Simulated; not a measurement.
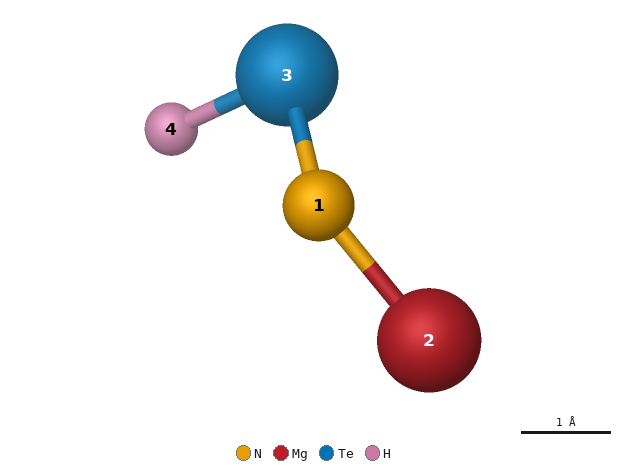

The atoms are numbered. The computed structure is the end point of a PBE-D4/def2-SVP optimisation. No frequency run is at hand to confirm it as a minimum.

How are the neighbours of atom 1 arranged?

N1 has 2 neighbours (Mg2 at 1.97, Te3 at 1.96 Å); the arrangement is bent.

What is the geometry at Te3?

Te3 has 2 neighbours (N1 at 1.96, H4 at 1.73 Å); the arrangement is bent.

The calculation behind this (4 atoms in its input) took 15 s (wall time) on 2 threads of Arm Neoverse V2. The host was shared, so the time is rough. The program was a development build.
